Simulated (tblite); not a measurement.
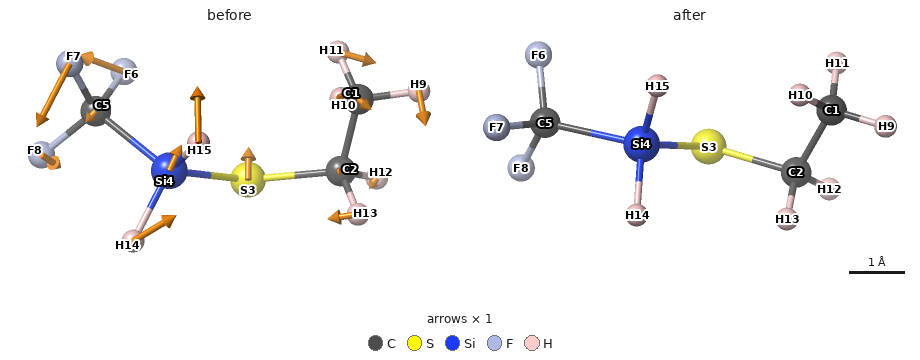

The structure of C3H7F3SSi before (left) and after (right) a relaxation, at one scale. The orange arrows give the displacements, at their true length.

Style: ball-and-stick. Shown face on.

Theory: tblite, GFN2-xTB geometry optimisation, gas phase. 

Question: What changed between the two?

Answer: The energy falls by 57.8 kJ/mol in 133 geometry steps. F7 moves most after the best rigid fit: 1.33 Å. Largest moves by element: F 1.33 Å, H 1.11 Å, S 0.65 Å, Si 0.54 Å, C 0.33 Å. Among the contacts that change: Si4–C5 1.879 → 1.933 Å, C2–H12 1.130 → 1.089 Å, C5–F6 1.386 → 1.345 Å, C5–F8 1.384 → 1.344 Å. Among the angles between lasting bonds that change: C2–S3–Si4 113.4° → 100.8°, C5–Si4–H15 112.5° → 104.3°, F7–C5–F8 112.3° → 106.0°. Among other motions, groups turn about S3–Si4 by about 50°, Si4–C5 by about 45°. The run took 1.6 s on 1 thread of Arm Neoverse N1 (shared host).
